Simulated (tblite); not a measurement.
Molecular dynamics of C3H6AlClNS (charge −1) (part 1 of 2)

System: C3H6AlClNS, charge −1.
Method: GFN2-xTB Langevin dynamics, gas phase (tblite 0.8.0).

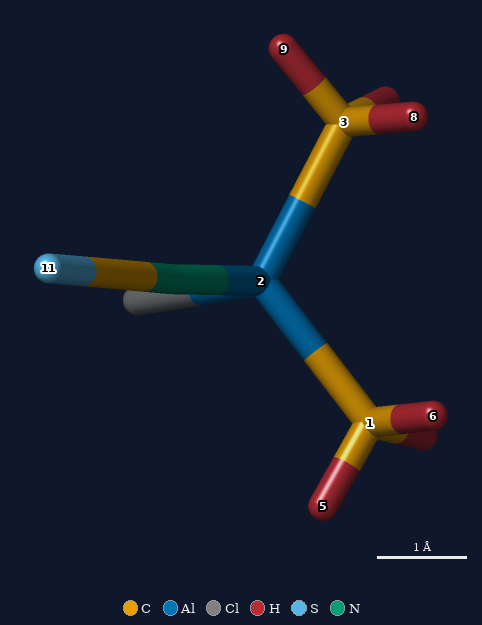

Figure 1. The input geometry (stick view, seen at a tilt; atoms are numbered from 1 in the order of the input). Sticks mark near contacts.

Key numbers:

- outcome: finished
- mean temperature over the second half: 88 K
- trajectory: 21 frames kept, 1500 fs
- hardware: 1 CPU thread, shared host
- wall time: 21 s
- peak memory: 0.26 GiB

The input:
```
{"job": {"kind": "md", "xc": "GFN2-xTB", "basis": "xTB", "temperature": 100.0, "steps": 3000}, "charge": -1, "multiplicity": 1, "parts": [{"atoms": "0-9", "charge": 0, "multiplicity": 1}, {"atoms": "10-12", "charge": -1, "multiplicity": 1}]}
C     -0.005730    -1.521199     0.912861
Al    -1.124759     0.088735     0.398036
C     -0.086214     1.652166    -0.363613
Cl    -2.747895    -0.455109    -0.803414
H     -0.574308    -2.298816     1.437145
H      0.827848    -1.261772     1.574004
H      0.444232    -2.020013     0.046156
H      0.812310     1.864822     0.225335
H     -0.666926     2.582367    -0.371838
H      0.257793     1.508565    -1.394189
S     -2.911682     1.787724     4.334926
C     -2.337655     1.190566     2.991960
N     -1.901695     0.741734     1.993475
```

The first line tells a small driver script what to run in tblite; the rest is the geometry in Å.

Run as:
```bash
OMP_NUM_THREADS=1 python <driver script> task.json out
```

Output:
```
t/fs     T/K      E/eV
    0.0    80.6   -587.92087
   75.0    71.6   -587.82487
  150.0    99.2   -587.78571
  225.0   108.9   -587.78693
  300.0    77.0   -587.83766
  375.0   103.8   -587.83909
  450.0    57.1   -587.78876
  525.0    79.5   -587.82487
  600.0    85.9   -587.78939
  675.0    64.8   -587.75506
  750.0    37.4   -587.76361
  825.0   109.4   -587.79989
  900.0   108.6   -587.80449
  975.0    63.8   -587.77277
 1050.0   117.5   -587.76356
 1125.0    97.9   -587.78472
 1200.0    88.9   -587.79467
 1275.0   111.9   -587.81488
 1350.0    72.4   -587.82106
 1425.0    74.1   -587.78850
 1500.0    87.6   -587.77121
```

Trajectory as extended XYZ (Å, eV, eV/Å), 21 frames, from step=0 to step=3000:
```
13
Properties=species:S:1:pos:R:3:forces:R:3 step=0 time_fs=0.0 energy=-587.92087 temperature=80.6
C     0.7646   -1.8181    0.0682    0.0010  -0.0120   0.0010
Al   -0.3544   -0.2082   -0.4466    0.0090  -0.0090   0.0040
C     0.6841    1.3553   -1.2083    0.0090   0.0070  -0.0080
Cl   -1.9775   -0.7520   -1.6481   -0.0050   0.0010  -0.0080
H     0.1961   -2.5957    0.5925    0.0010   0.0110  -0.0010
H     1.5982   -1.5587    0.7293   -0.0130   0.0050  -0.0050
H     1.2146   -2.3169   -0.7985    0.0000   0.0040   0.0060
H     1.5827    1.5679   -0.6193   -0.0100   0.0080  -0.0040
H     0.1034    2.2855   -1.2165    0.0080   0.0000  -0.0010
H     1.0282    1.2117   -2.2389   -0.0010  -0.0050   0.0010
S    -2.1413    1.4908    3.4902   -0.0020   0.0040   0.0050
C    -1.5673    0.8937    2.1473    0.0040  -0.0120  -0.0010
N    -1.1313    0.4448    1.1488   -0.0020  -0.0020   0.0110
13
Properties=species:S:1:pos:R:3:forces:R:3 step=150 time_fs=75.0 energy=-587.82487 temperature=71.6
C     0.7516   -1.8078    0.0439    0.3230   0.6180   0.3380
Al   -0.3060   -0.1783   -0.5335   -0.3160   0.1630   0.0400
C     0.6882    1.4322   -1.2893   -0.0660   0.4240   0.4840
Cl   -2.0741   -0.6571   -1.5767    0.1810   0.0110   0.0530
H     0.1615   -2.3699    0.7622   -0.2540  -0.2880   0.0790
H     1.6322   -1.4819    0.6376   -0.1730  -0.1570  -0.4100
H     1.0926   -2.5054   -0.7141    0.1560  -0.1510  -0.0830
H     1.3277    1.7101   -0.4266   -0.0640   0.0150  -0.2820
H     0.1057    2.3518   -1.5134    0.0640  -0.4620   0.1340
H     1.3664    1.3196   -2.1331    0.0890  -0.1840  -0.1160
S    -2.2105    1.3891    3.4340    0.1400  -0.2720  -0.2630
C    -1.5084    0.7789    2.1471   -0.0820   0.4470   0.2490
N    -0.9301    0.4292    1.1829    0.0020  -0.1630  -0.2230
13
Properties=species:S:1:pos:R:3:forces:R:3 step=300 time_fs=150.0 energy=-587.78571 temperature=99.2
C     0.7709   -1.8994   -0.2982   -0.8030   0.2510   0.6990
Al   -0.4028   -0.2467   -0.6058    0.3020   0.0690   0.7710
C     0.4802    1.3631   -1.3932    0.1210  -0.0860   0.5560
Cl   -2.0691   -0.6411   -1.7107   -0.7000  -0.2860  -0.4130
H     0.5554   -2.3703    0.6933    0.2500   0.1780  -0.5810
H     1.8112   -1.6103   -0.3023    0.4310  -0.0340   0.0850
H     0.6399   -2.6704   -1.0519    0.0110  -0.2050  -0.1020
H     1.0293    1.9804   -0.6871    0.3120   0.0240   0.2070
H    -0.2776    2.0274   -1.7728   -0.3630   0.3110  -0.5010
H     1.1640    1.1155   -2.1903    0.2490   0.0900  -0.4590
S    -2.2322    1.1047    3.4984    0.0690   0.0570  -0.1600
C    -1.6044    0.7756    2.0829    0.0000  -0.1890   0.0680
N    -1.1259    0.4861    1.0454    0.1210  -0.1800  -0.1690
13
Properties=species:S:1:pos:R:3:forces:R:3 step=450 time_fs=225.0 energy=-587.78693 temperature=108.9
C     0.6906   -1.7171   -0.3486    0.5440  -0.4020  -1.5040
Al   -0.5137   -0.1450   -0.6910    0.2870   0.2860  -0.0750
C     0.4283    1.5276   -1.4195    0.1150  -0.3470   0.4630
Cl   -2.1255   -0.7153   -1.8490   -0.3650   0.0160  -0.1830
H     0.7596   -1.7699    0.7081    0.2130  -0.3580   1.1190
H     1.7179   -1.4997   -0.7131   -0.2780   0.0460   0.2300
H     0.5059   -2.7449   -0.7488   -0.1690   0.6160   0.3760
H     1.1170    2.0224   -0.7072   -0.2020  -0.2260  -0.2890
H    -0.2420    2.3034   -1.7808   -0.0910   0.1620  -0.1440
H     1.0321    1.1990   -2.2731    0.0590   0.1870  -0.0260
S    -2.2150    0.9721    3.4651   -0.1680   0.1220   0.1470
C    -1.6406    0.6294    2.0397   -0.0930   0.0250   0.6830
N    -1.1174    0.3187    1.0391    0.1490  -0.1260  -0.7980
13
Properties=species:S:1:pos:R:3:forces:R:3 step=600 time_fs=300.0 energy=-587.83766 temperature=77.0
C     0.8122   -1.6283   -0.3895    0.7850   0.4970   0.5740
Al   -0.4706   -0.1016   -0.7473   -0.0380  -0.2600   0.1770
C     0.4033    1.5756   -1.3898   -1.3110   0.1030   0.0700
Cl   -2.1219   -0.6872   -1.8817   -0.0280  -0.0150  -0.0790
H     1.1457   -1.6363    0.6793   -0.2660   0.0010  -0.5460
H     1.7655   -1.5384   -0.9555   -0.4620  -0.1290   0.1030
H     0.4097   -2.6116   -0.5787   -0.0620  -0.4400  -0.1350
H     1.1894    1.9043   -0.7644    0.9430   0.3280   0.7580
H    -0.3261    2.4056   -1.4053    0.1200  -0.0930  -0.0790
H     0.8007    1.5073   -2.3758    0.3520  -0.0070  -0.9400
S    -2.1905    0.9713    3.4127   -0.1670   0.0250   0.3530
C    -1.6610    0.5948    1.9821   -0.0360   0.1920   0.2680
N    -1.2289    0.3756    0.9147    0.1680  -0.2020  -0.5250
13
Properties=species:S:1:pos:R:3:forces:R:3 step=750 time_fs=375.0 energy=-587.83909 temperature=103.8
C     0.7709   -1.7169   -0.5969   -0.4510  -0.3900   0.1040
Al   -0.4076   -0.0914   -0.7683   -0.4380   0.0850  -0.0130
C     0.3741    1.6262   -1.4384    0.6340   0.3800   0.0110
Cl   -2.1366   -0.5892   -1.8661    0.0680   0.0040  -0.0090
H     1.1754   -1.8226    0.4121    0.2310   0.0160   0.0130
H     1.6030   -1.7372   -1.3027    0.0950  -0.0460   0.0600
H     0.1912   -2.6507   -0.7624    0.2400   0.3120  -0.0400
H     1.2420    2.0366   -0.8624   -0.4660  -0.3350  -0.4090
H    -0.3770    2.4294   -1.4165    0.0800  -0.1050  -0.1410
H     0.7117    1.5251   -2.4887   -0.0660   0.2300   0.3190
S    -2.0410    0.9268    3.4492   -0.1390  -0.0480  -0.0480
C    -1.5924    0.6330    1.9639    0.3860   0.0950  -0.0580
N    -1.1359    0.4785    0.8863   -0.1730  -0.1980   0.2120
13
Properties=species:S:1:pos:R:3:forces:R:3 step=900 time_fs=450.0 energy=-587.78876 temperature=57.1
C     0.6514   -1.7410   -0.8328   -0.2980   0.3620  -0.5800
Al   -0.5459   -0.0665   -0.8532    0.2020  -0.1550  -0.5910
C     0.3069    1.6338   -1.5575   -0.2730  -0.1170  -0.7170
Cl   -2.2591   -0.6094   -1.9800    0.1270   0.1360   0.2490
H     1.1982   -1.8793    0.0785    0.2370  -0.1910   0.6960
H     1.3995   -1.8466   -1.6224    0.0880   0.3520  -0.1700
H     0.0229   -2.6139   -0.9920   -0.2400  -0.3140   0.2570
H     0.9915    2.0570   -0.8563    0.3970   0.4030   0.8260
H    -0.3414    2.4568   -1.8953   -0.0410  -0.1550   0.1650
H     0.9552    1.4370   -2.4172   -0.0650  -0.2210  -0.2530
S    -2.0051    0.9782    3.4231    0.2280  -0.2590  -0.7270
C    -1.4640    0.6120    1.9681   -0.1680   0.3660   0.7930
N    -0.9900    0.4211    0.9057   -0.1930  -0.2080   0.0520
13
Properties=species:S:1:pos:R:3:forces:R:3 step=1050 time_fs=525.0 energy=-587.82487 temperature=79.5
C     0.6844   -1.6844   -0.6951   -0.1980  -0.2110   0.6670
Al   -0.5566   -0.0762   -0.9523    0.0310  -0.0720   0.2390
C     0.2947    1.6357   -1.6226    1.5270  -0.1800   0.2330
Cl   -2.3482   -0.5950   -1.8902    0.0150  -0.0060  -0.1440
H     1.0972   -1.6598    0.3386   -0.0480   0.1370  -0.4190
H     1.5496   -1.7354   -1.3600   -0.0230  -0.0520  -0.0380
H     0.1789   -2.6716   -0.7294    0.1490   0.3480  -0.2280
H     1.1320    2.0097   -0.9458   -0.6950  -0.5670  -0.6280
H    -0.3579    2.4816   -1.6809   -0.6300   0.5210  -0.1820
H     0.7633    1.5239   -2.6293   -0.2180   0.1140   0.4780
S    -1.9102    0.9953    3.3764    0.1420  -0.1470  -0.5130
C    -1.5050    0.6401    1.8786   -0.2920   0.2960   1.0550
N    -1.2072    0.4067    0.7697    0.2380  -0.1800  -0.5200
13
Properties=species:S:1:pos:R:3:forces:R:3 step=1200 time_fs=600.0 energy=-587.78939 temperature=85.9
C     0.6104   -1.7259   -0.9093    0.5700  -0.0470  -0.1420
Al   -0.5929   -0.1087   -0.9241   -0.3230  -0.4270   0.0730
C     0.1828    1.5427   -1.7011   -0.4230   1.5660  -0.2230
Cl   -2.3497   -0.6338   -1.9247   -0.1470   0.0340  -0.0990
H     1.0864   -1.9387    0.0508    0.1020   0.0940   0.1430
H     1.4524   -1.6044   -1.6279   -0.3560  -0.0780   0.2680
H     0.1223   -2.6657   -1.1761   -0.1140  -0.0220  -0.1530
H     1.1178    1.9569   -1.3090   -0.1760   0.0640   0.4540
H    -0.5753    2.4081   -1.7335    0.8710  -0.8810   0.2520
H     0.4426    1.4262   -2.7449   -0.1080  -0.3490  -0.6300
S    -1.8466    1.0881    3.3573   -0.0140   0.0380   0.3030
C    -1.4634    0.5982    1.9133   -0.2050   0.1980   0.2950
N    -1.2290    0.2595    0.8151    0.3230  -0.1900  -0.5400
13
Properties=species:S:1:pos:R:3:forces:R:3 step=1350 time_fs=675.0 energy=-587.75506 temperature=64.8
C     0.6754   -1.6655   -0.8947   -0.1990  -0.7800   0.6210
Al   -0.5545   -0.1082   -1.0613   -0.4700  -0.0450   0.4200
C     0.1503    1.6146   -1.7776    1.5040   0.6380  -0.5790
Cl   -2.3539   -0.5636   -2.0257   -0.0160  -0.0440   0.0000
H     0.9681   -1.8962    0.1493   -0.2960   0.1060  -0.2100
H     1.6124   -1.5872   -1.3941    0.9070   0.3320  -0.6130
H     0.2577   -2.6020   -1.2935   -0.1520   0.0490   0.1210
H     0.9106    2.0597   -1.1029   -0.0500  -0.3520  -0.0100
H    -0.5679    2.4062   -1.8337   -0.9480   0.4640   0.0060
H     0.6529    1.6844   -2.7862   -0.3570  -0.4660   0.6530
S    -1.7760    1.1318    3.2613    0.0200   0.0580   0.2060
C    -1.3463    0.5865    1.8461   -0.3600   0.3160   0.7300
N    -1.0712    0.1603    0.7939    0.4190  -0.2760  -1.3450
13
Properties=species:S:1:pos:R:3:forces:R:3 step=1500 time_fs=750.0 energy=-587.76361 temperature=37.4
C     0.7742   -1.6237   -0.9111    0.0880  -0.5080  -0.5160
Al   -0.5058   -0.0744   -1.0030    0.4870   0.0710   0.2240
C     0.1496    1.6924   -1.7040   -0.9190   0.7430   0.2010
Cl   -2.2960   -0.5407   -1.9027   -0.3910  -0.1530  -0.2290
H     1.2530   -1.8010    0.0400    0.3220   0.2820   0.4970
H     1.5919   -1.6518   -1.6647   -0.4320   0.0230   0.2680
H     0.2019   -2.5562   -1.0418    0.0130   0.0310  -0.3060
H     0.9539    2.1824   -1.1834    0.4270   0.0800   0.6840
H    -0.7327    2.3726   -1.5556    0.3600  -0.2760   0.0910
H     0.4068    1.8849   -2.7279    0.0620  -0.3720  -0.9090
S    -1.7515    1.2272    3.2441   -0.0270   0.1340   0.3390
C    -1.2856    0.6736    1.8484   -0.3290   0.2270   0.6090
N    -0.9810    0.2288    0.8112    0.3390  -0.2810  -0.9510
```

Hardware used: one thread of Arm Neoverse V2. The machine was shared with other jobs.
